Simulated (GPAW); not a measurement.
**Dielectric function and optical constants of KMgF3**

Wanted: where KMgF3 starts to absorb, how strongly, and its refractive index.

Program: GPAW 26.7.0. Level of theory: DFT, LDA, plane-wave PAW (GPAW data sets), scalar-relativistic, RPA, optical limit. Results are calculated unless marked as measured.

### 1. Starting point

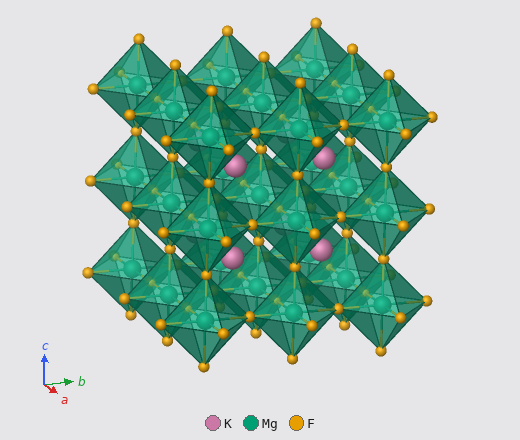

Start, viewed slightly off an axis; potassium pink, magnesium teal, fluorine orange. 2×2×2 cells are drawn. Some periodic images of atoms are drawn too.

### 2. Ground state

The self-consistent density comes first; it also tells whether there is a gap, which decides the occupations and the need for a Drude term.

This step: DFT, LDA, plane-wave PAW (GPAW data sets), scalar-relativistic, ground state (GPAW 26.7.0).

Contents of gs.py:

```python
from ase import Atoms
from ase.dft.bandgap import bandgap
from gpaw import GPAW, PW, FermiDirac

atoms = Atoms(['K', 'Mg', 'F', 'F', 'F'],
              cell=[[3.985900000000, 0.000000000000, 0.000000000000],
                    [0.000000000000, 3.985900000000, 0.000000000000],
                    [0.000000000000, 0.000000000000, 3.985900000000]],
              scaled_positions=[[0.500000000000, 0.500000000000, 0.500000000000],
                                [0.000000000000, 0.000000000000, 0.000000000000],
                                [0.000000000000, 0.000000000000, 0.500000000000],
                                [0.000000000000, 0.500000000000, 0.000000000000],
                                [0.500000000000, 0.000000000000, 0.000000000000]],
              pbc=[True, True, True])
atoms.calc = GPAW(mode=PW(500), xc='LDA', kpts={'size': (6, 6, 6), 'gamma': True},
                  occupations=FermiDirac(0.05), maxiter=150, txt='gs.txt')
print('energy (eV)', atoms.get_potential_energy())
print('Fermi level (eV)', atoms.calc.get_fermi_level())
print('valence electrons', atoms.calc.get_number_of_electrons())
print('gap (eV)', bandgap(atoms.calc, output=None)[0])
print('direct gap (eV)', bandgap(atoms.calc, direct=True, output=None)[0])
atoms.calc.write('gs.gpw')
```

Launch:

```sh
> OMP_NUM_THREADS=1 python gs.py
```

Numbers of over 12 decimals in the logs are rounded to 6 here.

Output:

```text
__  _  _
 | _ |_)|_||  |
 |__||  | ||/\| - 26.7.0

Versions:
  Python: 3.12.14
  ASE:    3.29.0
  Numpy:  2.5.5
  Scipy:  1.18.1
  Libxc:  7.0.0

Input parameters:
  mode=PW(ecut=500.0),
  kpts=MonkhorstPack(size=(6, 6, 6), gamma=True),
  maxiter=150,
  occupations=Occupations(name='fermi-dirac', width=0.05, fixmagmom=False),
  xc=XC(name='LDA')

Diagonalizing LCAO Hamiltonian
Converting LCAO to pw mode
   .---------.
  /|         |
 * |         |
 | |         |
 | |   K     |
 F .---------.
 |F         /
 Mg---F----*

Atoms  # Å, Bohr magnetons
|   | symbol |        x |        y |        z |    initial magnetic moments |
| 0 |      K | 1.992950 | 1.992950 | 1.992950 | ( 0.0000,  0.0000,  0.0000) |
| 1 |     Mg | 0.000000 | 0.000000 | 0.000000 | ( 0.0000,  0.0000,  0.0000) |
| 2 |      F | 0.000000 | 0.000000 | 1.992950 | ( 0.0000,  0.0000,  0.0000) |
| 3 |      F | 0.000000 | 1.992950 | 0.000000 | ( 0.0000,  0.0000,  0.0000) |
| 4 |      F | 1.992950 | 0.000000 | 0.000000 | ( 0.0000,  0.0000,  0.0000) |

Unit cell  # Å
| periodic |        x |        y |        z |  lengths |    angles |
|      yes | 3.985900 | 0.000000 | 0.000000 | 3.985900 | 90.000000 |
|      yes | 0.000000 | 3.985900 | 0.000000 | 3.985900 | 90.000000 |
|      yes | 0.000000 | 0.000000 | 3.985900 | 3.985900 | 90.000000 |

Number of symmetries: 48
Symmetry operations  # r_c * U_cc + t_c -> r_c
|    | kind |            matrix            |
|  0 |  E   |  1, 0, 0,  0, 1, 0,  0, 0, 1 |
|  1 |  σ   |  1, 0, 0,  0, 1, 0,  0, 0,-1 |
|  2 |  σ   |  1, 0, 0,  0, 0, 1,  0, 1, 0 |
|  3 |  C4  |  1, 0, 0,  0, 0, 1,  0,-1, 0 |
|  4 |  C4  |  1, 0, 0,  0, 0,-1,  0, 1, 0 |
|  5 |  σ   |  1, 0, 0,  0, 0,-1,  0,-1, 0 |
|  6 |  σ   |  1, 0, 0,  0,-1, 0,  0, 0, 1 |
|  7 |  C2  |  1, 0, 0,  0,-1, 0,  0, 0,-1 |
|  8 |  σ   |  0, 1, 0,  1, 0, 0,  0, 0, 1 |
|  9 |  C2  |  0, 1, 0,  1, 0, 0,  0, 0,-1 |
| 10 |  C3  |  0, 1, 0,  0, 0, 1,  1, 0, 0 |
| 11 |  S6  |  0, 1, 0,  0, 0, 1, -1, 0, 0 |
| 12 |  S6  |  0, 1, 0,  0, 0,-1,  1, 0, 0 |
| 13 |  C3  |  0, 1, 0,  0, 0,-1, -1, 0, 0 |
| 14 |  C4  |  0, 1, 0, -1, 0, 0,  0, 0, 1 |
| 15 |  S4  |  0, 1, 0, -1, 0, 0,  0, 0,-1 |
| 16 |  C3  |  0, 0, 1,  1, 0, 0,  0, 1, 0 |
| 17 |  S6  |  0, 0, 1,  1, 0, 0,  0,-1, 0 |
| 18 |  σ   |  0, 0, 1,  0, 1, 0,  1, 0, 0 |
| 19 |  C4  |  0, 0, 1,  0, 1, 0, -1, 0, 0 |
| 20 |  C2  |  0, 0, 1,  0,-1, 0,  1, 0, 0 |
| 21 |  S4  |  0, 0, 1,  0,-1, 0, -1, 0, 0 |
| 22 |  S6  |  0, 0, 1, -1, 0, 0,  0, 1, 0 |
| 23 |  C3  |  0, 0, 1, -1, 0, 0,  0,-1, 0 |
| 24 |  S6  |  0, 0,-1,  1, 0, 0,  0, 1, 0 |
| 25 |  C3  |  0, 0,-1,  1, 0, 0,  0,-1, 0 |
| 26 |  C4  |  0, 0,-1,  0, 1, 0,  1, 0, 0 |
| 27 |  σ   |  0, 0,-1,  0, 1, 0, -1, 0, 0 |
| 28 |  S4  |  0, 0,-1,  0,-1, 0,  1, 0, 0 |
| 29 |  C2  |  0, 0,-1,  0,-1, 0, -1, 0, 0 |
| 30 |  C3  |  0, 0,-1, -1, 0, 0,  0, 1, 0 |
| 31 |  S6  |  0, 0,-1, -1, 0, 0,  0,-1, 0 |
| 32 |  C4  |  0,-1, 0,  1, 0, 0,  0, 0, 1 |
| 33 |  S4  |  0,-1, 0,  1, 0, 0,  0, 0,-1 |
| 34 |  S6  |  0,-1, 0,  0, 0, 1,  1, 0, 0 |
| 35 |  C3  |  0,-1, 0,  0, 0, 1, -1, 0, 0 |
| 36 |  C3  |  0,-1, 0,  0, 0,-1,  1, 0, 0 |
| 37 |  S6  |  0,-1, 0,  0, 0,-1, -1, 0, 0 |
| 38 |  σ   |  0,-1, 0, -1, 0, 0,  0, 0, 1 |
| 39 |  C2  |  0,-1, 0, -1, 0, 0,  0, 0,-1 |
| 40 |  σ   | -1, 0, 0,  0, 1, 0,  0, 0, 1 |
| 41 |  C2  | -1, 0, 0,  0, 1, 0,  0, 0,-1 |
| 42 |  C2  | -1, 0, 0,  0, 0, 1,  0, 1, 0 |
| 43 |  S4  | -1, 0, 0,  0, 0, 1,  0,-1, 0 |
| 44 |  S4  | -1, 0, 0,  0, 0,-1,  0, 1, 0 |
| 45 |  C2  | -1, 0, 0,  0, 0,-1,  0,-1, 0 |
| 46 |  C2  | -1, 0, 0,  0,-1, 0,  0, 0, 1 |
| 47 |  i   | -1, 0, 0,  0,-1, 0,  0, 0,-1 |

BZ-sampling:
  Number of BZ points: 216
  Number of IBZ points: 20

  Monkhorst-Pack size: [6, 6, 6]
  Monkhorst-Pack shift: [0.083333, 0.083333, 0.083333]

K-points  # in reciprocal-cell coordinates
|     |                                coordinates |     weight |
|   0 | (  0.00000000,   0.00000000,   0.00000000) | 0.00462963 |
|   1 | (  0.16666667,   0.00000000,   0.00000000) | 0.02777778 |
|   2 | (  0.16666667,   0.16666667,   0.00000000) | 0.05555556 |
|   3 | (  0.16666667,   0.16666667,   0.16666667) | 0.03703704 |
|   4 | (  0.33333333,   0.00000000,   0.00000000) | 0.02777778 |
|   5 | (  0.33333333,   0.16666667,   0.00000000) | 0.11111111 |
|   6 | (  0.33333333,   0.16666667,   0.16666667) | 0.11111111 |
|   7 | (  0.33333333,   0.33333333,   0.00000000) | 0.05555556 |
|   8 | (  0.33333333,   0.33333333,   0.16666667) | 0.11111111 |
|   9 | (  0.33333333,   0.33333333,   0.33333333) | 0.03703704 |
| ... |                                            |            |
|  19 | (  0.50000000,   0.50000000,   0.50000000) | 0.00462963 |

Plane wave coefficients: 1640
Cutoff: 500.0 eV

Spin-components: 1 (collinear spins)
Bands:           25
Projectors:      25
Spin-degeneracy: 2
Datatype:        complex128

Parallelization:
  kpt:    1
  domain: 1
  band:   1

Density:
  Valence electrons: 40.0
  Components: 1
  Grid points: [21 21 21]
  Charge: 0.0  # |e|

Potential:
  Grid points: [21 21 21]

species:
  K:
    name:    Potassium
    id:
    Z:       19.0
    valence: 9
    core:    10
    charge:  0.0  # [|e|]
    compensation charges:
      type: gauss
      rc: 0.35  # [Å]
      lmax: 2
    cutoffs:
      filter: 1.91  # [Å]
      core: 1.27  # [Å]
    projectors
    | kind |    occ | energy [eV] | rcut [Å] |
    |   3s |  2.000 |     -35.177 |    1.122 |
    |   4s |  1.000 |      -2.428 |    1.122 |
    |   3p |  6.000 |     -18.839 |    1.106 |
    |    p |        |       8.373 |    1.106 |
    |    d |        |       0.000 |    0.937 |

    Using partial waves for K as LCAO basis

  Mg:
    name:    Magnesium
    id:
    Z:       12.0
    valence: 10
    core:    2
    charge:  0.0  # [|e|]
    compensation charges:
      type: gauss
      rc: 0.33  # [Å]
      lmax: 2
    cutoffs:
      filter: 1.86  # [Å]
      core: 0.54  # [Å]
    projectors
    | kind |    occ | energy [eV] | rcut [Å] |
    |   2s |  2.000 |     -79.291 |    1.090 |
    |   3s |  2.000 |      -4.782 |    1.090 |
    |   2p |  6.000 |     -46.725 |    1.085 |
    |   3p |  0.000 |      -1.374 |    1.085 |
    |    d |        |       0.000 |    1.037 |

    Using partial waves for Mg as LCAO basis

  F:
    name:    Fluorine
    id:
    Z:       9.0
    valence: 7
    core:    2
    charge:  0.0  # [|e|]
    compensation charges:
      type: gauss
      rc: 0.20  # [Å]
      lmax: 2
    cutoffs:
      filter: 1.14  # [Å]
      core: 0.74  # [Å]
    projectors
    | kind |    occ | energy [eV] | rcut [Å] |
    |   2s |  2.000 |     -29.647 |    0.635 |
    |   2p |  5.000 |     -11.293 |    0.635 |
    |    s |        |      -2.435 |    0.635 |
    |    p |        |      15.918 |    0.635 |
    |    d |        |       0.000 |    0.635 |

    Using partial waves for F as LCAO basis

Reference energy: -29864.776379  # eV

eigensolver:
  PPCG
  Converge bands: occupied
  niter=2

density mixing:
  MSR1-Mixer
  Pratt-step length: 0.05
  Maximum mixing coefficient: 0.75
  Old densities: 10
  SVD Regularization: 0.005
  Good broyden scale: 1.0
  Trust region scale: 1.0
  Backstep threshold: 4.0
  History deletion threshold: 6.0
  Fourier metric: weight=20.0, sigma=0.015

occupation numbers:
  Fermi-Dirac:
    width: 0.0500  # eV

poisson solver:
  ecut: 4000.0  # eV

xc functional:
  name: None

convergence criteria:
- Maximum [total energy] change in last 3 cyles: 0.0005 eV / valence electron
- Maximum integral of absolute [dens]ity change: 0.0001 electrons / valence electron
- Maximum integral of absolute [eigenst]ate change: 4e-08 eV^2 / valence electron
maximum number of iterations: 150

SCF iterations
|iter     |      energy | eigst |  dens |
|iter:   1||  -28.004404 | -0.17 |       |
|iter:   2||  -27.687863 | -2.03 | -1.20 |
|iter:   3||  -26.713132 | -0.70 | -1.25 |
|iter:   4||  -26.698110 | -2.94 | -1.67 |
|iter:   5||  -26.695627c| -3.40 | -1.97 |
|iter:   6||  -26.695657c| -5.21 | -2.98 |
|iter:   7||  -26.695663c| -6.33 | -3.49 |
|iter:   8||  -26.695663c| -7.60c| -4.17c|

Converged in 8 steps
SCF loop duration: 10.194 s (1.274 s/step)
Energy contributions relative to reference atoms: (reference = -29864.776379)

Energy contributions:
  Kinetic:          17.912133
  Coulomb:         -16.427308
  Zero:             -0.122179
  External:          0.000000
  Xc:              -28.058310
  Entropy:          -0.000000
  Spinorbit:         0.000000
  ----------------------------
  Free energy:     -26.695663
  Extrapolated:    -26.695663

dipole moment: (-29.508603, -29.508603, -29.508603)  # |e|*Ang

Fermi level: 2.556
Eigenvalues  # (at kpt = [0.000, 0.000, 0.000])
| band index |      eig [eV] | occ [0-2] |
|          0 |       -69.843 |     2.000 |
|        ... |               |           |
|         12 |        -2.321 |     2.000 |
|         13 |        -2.321 |     2.000 |
|         14 |        -0.494 |     2.000 |
|         15 |        -0.494 |     2.000 |
|         16 |        -0.494 |     2.000 |
|         17 |        -0.186 |     2.000 |
|         18 |        -0.186 |     2.000 |
|         19 |        -0.185 |     2.000 |
|         20 |         7.106 |     0.000 |
|         21 |         9.927 |     0.000 |
|         22 |        13.773 |     0.000 |
|         23 |        16.658 |     0.000 |
|         24 |        16.658 |     0.000 |

Gap: 6.969 eV
Transition (v -> c):
  (s=0, k=19, n=19, [0.50, 0.50, 0.50]) -> (s=0, k=0, n=20, [0.00, 0.00, 0.00])
Direct/indirect transitions are different
Direct gap: 7.291 eV
Transition at: (s=0, k=0, n=19, [0.00, 0.00, 0.00])

--- standard output ---
energy (eV) -26.695663
Fermi level (eV) 2.556285
valence electrons 40.0
gap (eV) 6.969325
direct gap (eV) 7.291115
```

Wall time 12 s (1 thread of Arm Neoverse V2, shared host); peak memory 0.16 GiB.

Read-outs, printed or worked out from the files:

- energy: -26.70 eV
- Fermi energy: 2.556 eV
- gap on the k-mesh: 6.969 eV
- direct gap on the mesh: 7.291 eV
- electrons: 40

There is a gap, 6.97 eV on this mesh (points off the mesh can give less), so no carriers' term is needed.

### 3. Bands for the response

At the fixed density, many empty bands are solved on the mesh of the response, since the spectrum sums over them.

This step: DFT, LDA, plane-wave PAW (GPAW data sets), scalar-relativistic, bands at fixed density (GPAW 26.7.0).

Contents of nscf.py:

```python
from ase.dft.bandgap import bandgap
from gpaw import GPAW, FermiDirac

calc = GPAW('gs.gpw').fixed_density(kpts={'size': (8, 8, 8), 'gamma': True}, nbands=49, convergence={'bands': 43},
                                    occupations=FermiDirac(0.001), txt='nscf.txt')
print('gap (eV)', bandgap(calc, output=None)[0])
print('direct gap (eV)', bandgap(calc, direct=True, output=None)[0])
print('top band over the Fermi level (eV)', min(calc.get_eigenvalues(kpt=k)[42] for k in range(len(calc.get_ibz_k_points()))) - calc.get_fermi_level())
calc.write('full.gpw', mode='all')
```

Launch:

```sh
> OMP_NUM_THREADS=1 python nscf.py
```

Output:

```text
Diagonalizing LCAO Hamiltonian
Converting LCAO to pw mode
convergence criteria:
- Maximum integral of absolute [eigenst]ate change: 4e-08 eV^2 / valence electron
maximum number of iterations: 150

SCF iterations
|iter     |      energy | eigst |  dens |
|iter:   1||             | +3.17 |       |
|iter:   2||             | +1.94 |       |
|iter:   3||             | +1.00 |       |
|iter:   4||             | -0.12 |       |
|iter:   5||             | -1.05 |       |
|iter:   6||             | -2.05 |       |
|iter:   7||             | -2.84 |       |
|iter:   8||             | -3.73 |       |
|iter:   9||             | -4.43 |       |
|iter:  10||             | -5.32 |       |
|iter:  11||             | -6.02 |       |
|iter:  12||             | -6.86 |       |
|iter:  13||             | -7.50c|       |
SCF steps: 13
  __  _  _
 | _ |_)|_||  |
 |__||  | ||/\| - 26.7.0

Versions:
  Python: 3.12.14
  ASE:    3.29.0
  Numpy:  2.5.5
  Scipy:  1.18.1
  Libxc:  7.0.0

Input parameters:
  mode=PW(ecut=500.0),
  convergence={'bands': 43},
  gpts=array([21, 21, 21]),
  kpts=MonkhorstPack(size=(8, 8, 8), gamma=True),
  maxiter=150,
  nbands=49,
  occupations=Occupations(name='fermi-dirac', width=0.001, fixmagmom=False),
  parallel={},
  xc=XC(name='LDA')

--- standard output ---
gap (eV) 6.967955
direct gap (eV) 7.291115
top band over the Fermi level (eV) 25.553291
```

It took 52 s on 1 thread; peak memory 0.21 GiB.

Numbers from this step:

- gap on the k-mesh: 6.968 eV

### 4. Dielectric function, RPA

Local fields let the induced charge screen the field inside the cell, which as a rule lowers ε, most along directions where the density is uneven.

This step: DFT, LDA, plane-wave PAW (GPAW data sets), scalar-relativistic, RPA, optical limit (GPAW 26.7.0).

Contents of df.py:

```python
from gpaw.response.df import DielectricFunction

df = DielectricFunction('full.gpw', frequencies={'type': 'nonlinear', 'domega0': 0.03, 'omega2': 8},
                        ecut=50,
                        eta=0.1,
                        nbands=43,
                        txt='df.txt')
for direction in ['x']:
    df.get_dielectric_function(xc='RPA', direction=direction, filename=f'df_{direction}.csv')
```

Launch:

```sh
> OMP_NUM_THREADS=1 python df.py
```

Output:

```text
Using integrator: PointIntegrator
NonLinearFrequencyDescriptor(from 0.000 to 100.485 eV, 541 points)
Nonperiodic BCs:  [False False False]
Using integrator: PointIntegrator
NonLinearFrequencyDescriptor(from 0.000 to 100.485 eV, 541 points)
Nonperiodic BCs:  [False False False]

Calculating chi0 body with:
    Ground state adapter containing:
    Number of spins: 1
    Number of kpoints: 512
    Number of irreducible kpoints: 35
    Number of completely occupied states: 20
    Number of partially occupied states: 20

    Linear response parametrization:
    q_c: [0.0, 0.0, 0.0]
    Number of frequency points: 541
    Planewave cutoff: 50.0
    Number of bands: 43
    Number of planewaves: 57
    Broadening (eta): 0.1

Integrating chi0 body.

Symmetries of q_c:
    Direct symmetries (Uq -> q): 48
    Indirect symmetries (TUq -> q): 0
In total 48 allowed symmetries.

35 groups of equivalent kpoints. 93.1640625% reduction.

Integral kind: spectral function

Calculating chi0 optical extensions with:
    Ground state adapter containing:
    Number of spins: 1
    Number of kpoints: 512
    Number of irreducible kpoints: 35
    Number of completely occupied states: 20
    Number of partially occupied states: 20

    Linear response parametrization:
    Number of frequency points: 541
    Planewave cutoff: 50.0
    Number of bands: 43
    Number of planewaves: 57
    Broadening (eta): 0.1
Integrating chi0 head and wings.

Symmetries of q_c:
    Direct symmetries (Uq -> q): 48
    Indirect symmetries (TUq -> q): 0
In total 48 allowed symmetries.

35 groups of equivalent kpoints. 93.1640625% reduction.

Integral kind: spectral function wings
```

Elapsed: 10 s, on 1 thread; peak memory 0.31 GiB.

This step gave:

| Item | Value |
| --- | --- |
| electronic dielectric constant ε∞, mean over x, y and z (by symmetry where fewer were run) | 2.016 |
| main peak of Im epsilon, first axis | 11.21 eV |

(Continued in part 2 of 2.)

[Machine, clock and banner lines and Python warnings are left out of the logs.]

[Logs are printed without paths, hosts, clocks, repeated set-up lines and the standing remarks that a program may print on its own settings, such as how far it seeks lower states.]

[Hosts, paths, dates, database ids (printed as entryN), source tags and the programs' standing remarks are cut or masked in the printed files.]
